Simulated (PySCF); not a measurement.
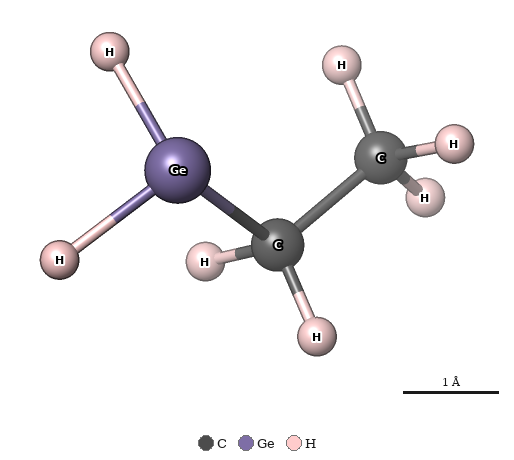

The structure as given in the input (ball-and-stick view, seen at a tilt). Sticks mark near contacts. Bond lengths as drawn: C–C 1.52 Å, C–Ge 2.03 Å, C–H 1.09 Å and Ge–H 1.57 Å.

# Geometry relaxation of C2H7Ge

System: C2H7Ge, multiplicity 2, SMILES C[CH2][GeH2].
Method: PBE0-D3(BJ)/def2-SVP geometry optimisation, gas phase (PySCF 2.14.0).

### Input file
```
{"job": {"xc": "PBE0", "basis": "def2-SVP", "d3": "d3bj", "grid": 1, "kind": "geom"}, "charge": 0, "multiplicity": 2}
C     -1.298493     0.634231    -0.172486
C     -0.388853    -0.577170    -0.190147
Ge     1.566955    -0.128166     0.144278
H     -1.177475     1.191687     0.755490
H     -1.069402     1.300012    -1.003118
H     -2.343916     0.335168    -0.255402
H     -0.639382    -1.262925     0.621529
H     -0.482475    -1.118157    -1.131620
H      1.584169     0.433522     1.606092
H      2.235242    -1.518335     0.415873
```

The first line tells a small driver script what to run in PySCF; the rest is the geometry in Å.

Launched with:
```bash
OMP_NUM_THREADS=1 python <driver script> task.json out
```

### Output
```
step   0  E = -2156.69644599  max force = 0.018402
step   1  E = -2156.70243821  max force = 0.006135
step   2  E = -2156.70268937  max force = 0.001818
step   3  E = -2156.70274209  max force = 0.000543
step   4  E = -2156.70274410  max force = 0.000144
optimisation converged
```

### Trajectory as extended XYZ (Å, eV, eV/Å), 5 frames, from step=0 to step=4
```
10
Properties=species:S:1:pos:R:3:forces:R:3 step=0 energy=-58686.69952
C    -1.2985    0.6342   -0.1725    0.2772  -0.3501   0.0080
C    -0.3888   -0.5772   -0.1902    0.7175   0.7740  -0.1720
Ge    1.5670   -0.1282    0.1443   -0.9463  -0.9421   0.7722
H    -1.1775    1.1917    0.7555   -0.0477   0.2924   0.3183
H    -1.0694    1.3000   -1.0031    0.0030   0.3270  -0.2814
H    -2.3439    0.3352   -0.2554   -0.4088  -0.0289  -0.0304
H    -0.6394   -1.2629    0.6215    0.0547  -0.3172   0.3020
H    -0.4825   -1.1182   -1.1316    0.0401  -0.2676  -0.2931
H     1.5842    0.4335    1.6061    0.0842   0.3920  -0.2257
H     2.2352   -1.5183    0.4159    0.2261   0.1206  -0.3978
10
Properties=species:S:1:pos:R:3:forces:R:3 step=1 energy=-58686.86258
C    -1.3341    0.5839   -0.0983    0.0178   0.0549  -0.0064
C    -0.3999   -0.6178   -0.1127   -0.2599  -0.1486  -0.0801
Ge    1.4921   -0.1484    0.0667    0.3155  -0.0230   0.3024
H    -1.2264    1.1711    0.8281   -0.0103  -0.0147  -0.0125
H    -1.1255    1.2646   -0.9397   -0.0212  -0.0105   0.0204
H    -2.3910    0.2806   -0.1746    0.0230  -0.0123   0.0020
H    -0.6352   -1.3138    0.7161    0.0516   0.0657  -0.0633
H    -0.5172   -1.1966   -1.0456    0.0053   0.0220   0.0673
H     1.7214    0.6699    1.3723   -0.0473   0.0482  -0.1157
H     2.4028   -1.4042    0.1785   -0.0745   0.0182  -0.1140
10
Properties=species:S:1:pos:R:3:forces:R:3 step=2 energy=-58686.86941
C    -1.3361    0.5849   -0.0997    0.0277   0.0056   0.0034
C    -0.4028   -0.6178   -0.1133   -0.0136   0.0083  -0.0288
Ge    1.5044   -0.1526    0.0818    0.0108  -0.0356   0.0935
H    -1.2333    1.1690    0.8287   -0.0051  -0.0047   0.0011
H    -1.1290    1.2685   -0.9382   -0.0026  -0.0045   0.0005
H    -2.3910    0.2776   -0.1791   -0.0036  -0.0050   0.0008
H    -0.6385   -1.3117    0.7132    0.0166   0.0102   0.0086
H    -0.5169   -1.1969   -1.0440    0.0186   0.0039   0.0049
H     1.7313    0.6838    1.3694   -0.0253   0.0358  -0.0319
H     2.3991   -1.4156    0.1719   -0.0234  -0.0140  -0.0520
10
Properties=species:S:1:pos:R:3:forces:R:3 step=3 energy=-58686.87084
C    -1.3341    0.5855   -0.0998   -0.0053  -0.0133  -0.0006
C    -0.4017   -0.6170   -0.1126    0.0229   0.0279   0.0005
Ge    1.5045   -0.1561    0.0901   -0.0082  -0.0117   0.0023
H    -1.2350    1.1676    0.8300    0.0004   0.0000   0.0029
H    -1.1267    1.2701   -0.9369    0.0031   0.0010  -0.0040
H    -2.3883    0.2760   -0.1818   -0.0059   0.0056  -0.0004
H    -0.6366   -1.3095    0.7144   -0.0079  -0.0093   0.0141
H    -0.5101   -1.1967   -1.0429    0.0026  -0.0040  -0.0099
H     1.7272    0.6957    1.3660   -0.0019   0.0097   0.0019
H     2.3880   -1.4264    0.1641    0.0003  -0.0058  -0.0068
10
Properties=species:S:1:pos:R:3:forces:R:3 step=4 energy=-58686.87090
C    -1.3341    0.5857   -0.1002   -0.0022  -0.0042  -0.0018
C    -0.4013   -0.6165   -0.1119    0.0070   0.0074   0.0062
Ge    1.5046   -0.1577    0.0918   -0.0036  -0.0021  -0.0016
H    -1.2360    1.1675    0.8300    0.0003   0.0011   0.0000
H    -1.1251    1.2703   -0.9371    0.0013   0.0014  -0.0004
H    -2.3887    0.2773   -0.1836    0.0006   0.0010  -0.0008
H    -0.6379   -1.3090    0.7154   -0.0036  -0.0024  -0.0001
H    -0.5085   -1.1963   -1.0425    0.0005  -0.0018  -0.0013
H     1.7277    0.6975    1.3658    0.0008  -0.0004  -0.0007
H     2.3863   -1.4296    0.1631   -0.0010   0.0000   0.0004
```

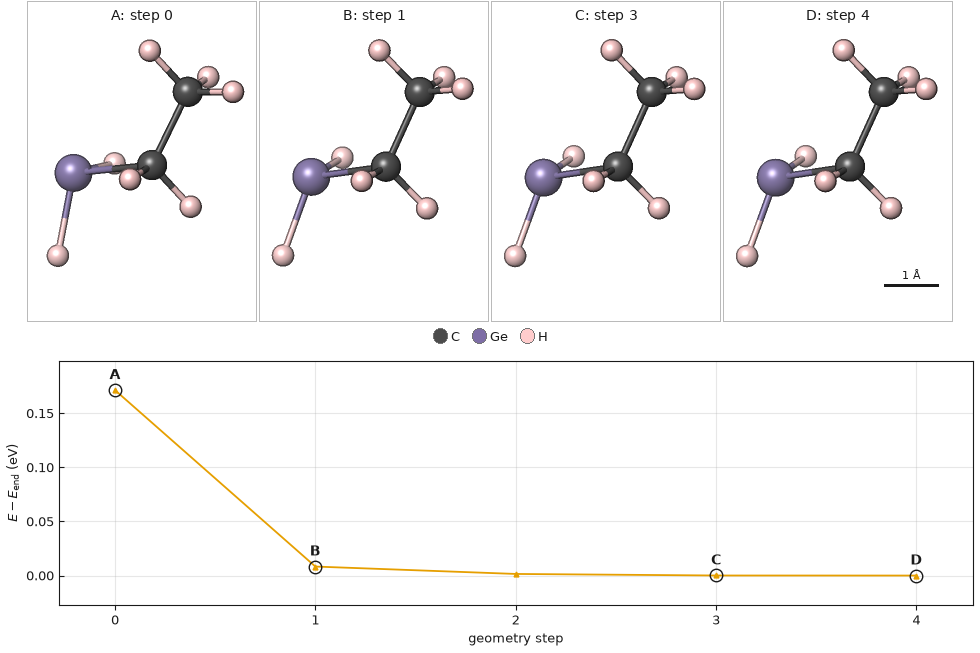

Frames of the relaxation (ball-and-stick view, seen at a tilt) above the curves, on which the letters mark them (steps are counted from 0).

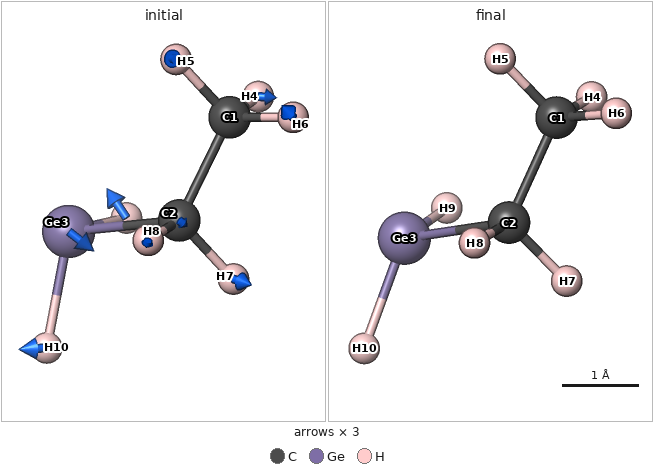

Before (left) and after (right) the relaxation, at one scale (ball-and-stick view, seen at a tilt). The blue arrows give the displacements, magnified 3 times. H9 moves most after the best rigid fit: 0.16 Å. Largest moves by element: H 0.16 Å, Ge 0.14 Å, C 0.05 Å. Distances before and after: C2–Ge3 2.034 → 1.971 Å, Ge3–H10 1.566 → 1.549 Å, C1–H4 1.089 → 1.102 Å, C1–C2 1.515 → 1.522 Å. Among the angles that change: H9–Ge3–H10 98.7° → 109.5°, C2–Ge3–H9 104.1° → 110.6°, Ge3–C2–H7 103.7° → 106.0°. After 4 geometry steps the energy has fallen by 0.171 eV. The largest force component goes from 0.95 to 0.0074 eV/Å. (Atoms are counted from 1 in the order of the input.)

### Key numbers

| quantity | value |
| --- | --- |
| outcome | converged |
| total energy | −2156.702744 hartree |
| ⟨S²⟩ | 0.752 |
| dipole moment | 0.95 D |
| point group | C1 |
| hardware | 1 CPU thread, shared host |
| wall time | 23 s |
| peak memory | 0.4 GiB |

Hardware used: one thread of Arm Neoverse V2. The machine was shared with other jobs.
